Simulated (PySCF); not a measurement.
# C2HClOS (SMILES S=C1OC1Cl): BP86/ANO-RCC-VDZ (sfX2C)

We compute a geometry optimisation of C2HClOS. The job is set up through a Python script.

Program for the calculation: PySCF 2.14.0.

1 further run of the same task is left out (it didn't finish).

### Step 1. The system as given

The species is C2HClOS (6 atoms), meant as a singlet with charge 0. SMILES: `S=C1OC1Cl`. The coordinates come from a PBE0-D4/def2-TZVP relaxation. The run starts from this shape.

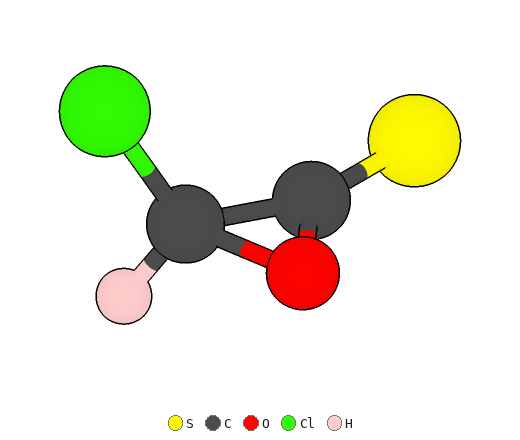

The structure, seen from a chosen angle (sulfur yellow, carbon dark grey, oxygen red, chlorine green, hydrogen pink).

### Step 2. A geometry optimisation at BP86/ANO-RCC-VDZ (sfX2C)

Contents of start.xyz:

```xyz
6

S     -0.684100    -1.636300     1.568100
C     -0.411400    -0.600000     0.400900
O     -1.050600     0.045600    -0.571900
C      0.376000     0.301100    -0.399600
Cl     0.818900     1.865800     0.178800
H      0.993200    -0.040200    -1.222400
```

Contents of run.py:

```python
from pyscf import gto, dft
from pyscf.geomopt.geometric_solver import kernel as optimise

system = gto.M(
    atom='start.xyz',
    charge=0,
    spin=0,
    verbose=3,
    max_memory=1860,
    basis='ano-rcc-vdz',
)

calc0 = dft.RKS(system, xc='bp86')
calc0 = calc0.sfx2c1e()
calc0.grids.level = 4
calc0.conv_tol = 1e-10
converged, mol_eq = optimise(calc0, maxsteps=60, convergence_set='GAU_TIGHT')
print('converged:', converged)
print(mol_eq.tostring())

calc0.reset(mol_eq)
system = mol_eq
calc0.kernel()
if not calc0.converged:
    calc0 = calc0.newton().run(calc0.mo_coeff, calc0.mo_occ)
e_final = calc0.e_tot
print('Final energy', e_final)
```

Started as:

```
$ OMP_NUM_THREADS=1 python run.py
```

The log of the run:

```text
convergence_set           GAU_TIGHT
maxiter                   60
----------------------------------------------------------
Custom engine selected.
Bonds will be generated from interatomic distances less than 1.20 times sum of covalent radii
18 internal coordinates being used (instead of 18 Cartesians)
Internal coordinate system (atoms numbered from 1):
Distance 1-2
Distance 2-3
Distance 2-4
Distance 3-4
Distance 4-5
Distance 4-6
Angle 1-2-4
Angle 3-2-4
Angle 2-3-4
Angle 2-4-3
Angle 2-4-6
Angle 3-4-5
Angle 3-4-6
Angle 5-4-6
Out-of-Plane 2-3-1-4
Out-of-Plane 4-2-5-6
Dihedral 1-2-3-4
Dihedral 1-2-4-3
Dihedral 1-2-4-5
Dihedral 1-2-4-6
Dihedral 3-2-4-5
Dihedral 3-2-4-6
Dihedral 2-3-4-5
Dihedral 2-3-4-6
Translation-X 1-6
Translation-Y 1-6
Translation-Z 1-6
Rotation-A 1-6
Rotation-B 1-6
Rotation-C 1-6
> ===== Optimization Info: ====
> Job type: Energy minimization
> Maximum number of optimization cycles: 60
> Initial / maximum trust radius (Angstrom): 0.100 / 0.300
> Convergence Criteria:
> Will converge when all 5 criteria are reached:
>  |Delta-E| < 1.00e-06
>  RMS-Grad  < 1.00e-05
>  Max-Grad  < 1.50e-05
>  RMS-Disp  < 4.00e-05
>  Max-Disp  < 6.00e-05
> === End Optimization Info ===

[... 10 lines left out ...]
WARN: Mole.unit (angstrom) is changed to Bohr
[... 1 line left out ...]
converged SCF energy = -1013.02225307811
[... 10 lines left out ...]
Step    0 : Gradient = 5.316e-02/9.191e-02 (rms/max) Energy = -1013.0222530781
[... 11 lines left out ...]
converged SCF energy = -1013.03773430397
[... 22 lines left out ...]
converged SCF energy = -1013.03928384536
[... 22 lines left out ...]
converged SCF energy = -1013.0397120533
[... 22 lines left out ...]
converged SCF energy = -1013.03978988957
[... 22 lines left out ...]
converged SCF energy = -1013.03979898614
[... 22 lines left out ...]
converged SCF energy = -1013.03979928974
[... 22 lines left out ...]
converged SCF energy = -1013.03979940267
[... 22 lines left out ...]
converged SCF energy = -1013.03979948508
[... 22 lines left out ...]
converged SCF energy = -1013.03979949932
[... 22 lines left out ...]
converged SCF energy = -1013.03979952869
[... 22 lines left out ...]
converged SCF energy = -1013.03979953205
[... 12 lines left out ...]
Converged! =D
[... 1 line left out ...]
converged: True
S          -0.68253620       -1.68284857        1.63133828
C          -0.42072820       -0.61606290        0.40123870
O          -1.14409029        0.04139100       -0.63568618
C           0.38983538        0.28533184       -0.40597095
Cl          0.87602436        1.94120638        0.20560828
H           1.02326377       -0.03137698       -1.24199208
converged SCF energy = -1013.03979953205
Final energy -1013.0397995320454
```

It took 7.3 min on 1 thread of Arm Neoverse V1, shared host; peak memory 0.6 GiB.

The path in brief:

```tsv
step	energy from the first frame kept (eV)	largest force (eV/Å)
0	0.0000	4.7262
1	-0.4213	1.6635
2	-0.4634	0.5608
3	-0.4751	0.2186
4	-0.4772	0.0832
5	-0.4774	0.0192
6	-0.4775	0.0140
7	-0.4775	0.0081
8	-0.4775	0.0068
9	-0.4775	0.0041
10	-0.4775	0.0017
11	-0.4775	0.0007
```

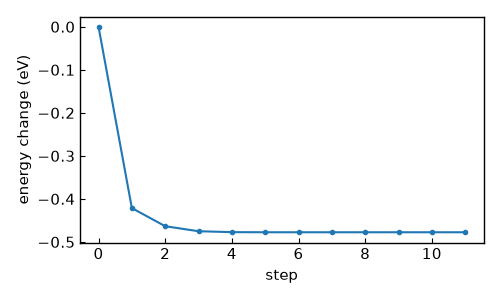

Energy along the run.

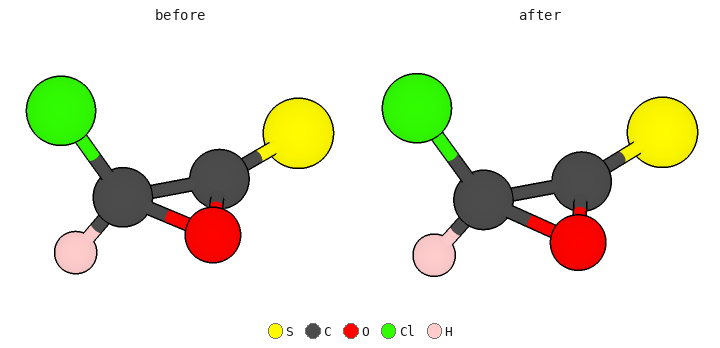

Before and after, at one scale.

After the run. Bond lengths: S1–C2 1.649 Å, C2–O3 1.425 Å, C2–C4 1.456 Å, C4–Cl5 1.831 Å, C4–H6 1.096 Å. Angles: S1–C2–O3 139.5°, S1–C2–C4 154.4°, O3–C2–C4 66.0°, C2–C4–Cl5 121.5°, C2–C4–H6 124.5°, Cl5–C4–H6 111.3°. A long bond or contact: O3–C4 1.570 Å.

### Step 3. What came out

At BP86/ANO-RCC-VDZ (sfX2C):

| quantity | value |
| --- | --- |
| total energy at the end | -1013.03980 Eh |
| dipole moment | 2.05 D |
| HOMO energy | -6.53 eV |
| LUMO energy | -3.95 eV |
| HOMO–LUMO gap | 2.59 eV |

At the final geometry: Bond lengths: S1–C2 1.649 Å, C2–O3 1.425 Å, C2–C4 1.456 Å, C4–Cl5 1.831 Å, C4–H6 1.096 Å. Angles: S1–C2–O3 139.5°, S1–C2–C4 154.4°, O3–C2–C4 66.0°, C2–C4–Cl5 121.5°, C2–C4–H6 124.5°, Cl5–C4–H6 111.3°. A long bond or contact: O3–C4 1.570 Å. The optimisation took 11 steps and changed the energy by -0.477 eV.
